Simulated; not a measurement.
**Ligand exchange: C4H10BF + In(CH3)2(OH) → C4H11BO + In(CH3)2F**

Species: C4H10BF `CCB(F)CC`, singlet; In(CH3)2(OH), singlet; C4H11BO `CCB(O)CC`, singlet; In(CH3)2F, singlet. The partners trade F for OH: B–F and In–OH bonds give way to B–OH and In–F.

Shapes, held fixed at every level: PBE0-D4/def2-TZVP. Flexible molecules stand in one conformer, not always the lowest. Programs: an electronic-structure code. Electronic energies: no zero-point or thermal term.

```tsv
level	kind	ΔE (kJ/mol)	less CCSD(T)/def2-TZVPP
HF/def2-SVP	Hartree–Fock	-32.7	-7.3
PBE-D4/def2-TZVPP	GGA	-31.2	-5.8
BHLYP-D4/def2-TZVPP	global hybrid	-29.6	-4.2
CCSD(T)/def2-SVP	coupled cluster or CI	-35.6	-10.2
CCSD/def2-SVP	coupled cluster or CI	-35.6	-10.2
CCSD/def2-TZVPP	coupled cluster or CI	-25.2	+0.2
CCSD(T)/def2-TZVPP	coupled cluster or CI	-25.4	0.0
```

The highest level, CCSD(T)/def2-TZVPP, gives ΔE = -25.4 kJ/mol; the levels span -35.6 to -25.2. The column of differences is taken from that level and isn't an error. No measured value is set beside it here. For atoms past krypton def2 sets carry core potentials with scalar relativity. Outer-core shells of In are correlated in most correlated rows, in sets that cover them unevenly.

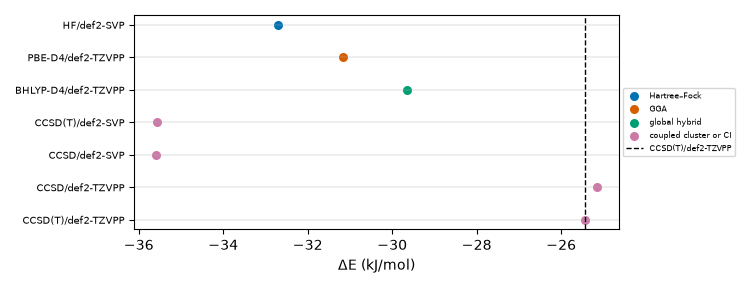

The values of the table, level by level.

Time and hardware: 18 timed runs behind this (inputs of 10 to 17 atoms) needed 1.9 s to 7.4 min of wall time each (median 4.3 s), on 4 to 8 threads of various Arm Neoverse and Intel Xeon processors (where recorded). Some hosts were shared with other jobs. The program was a development build.
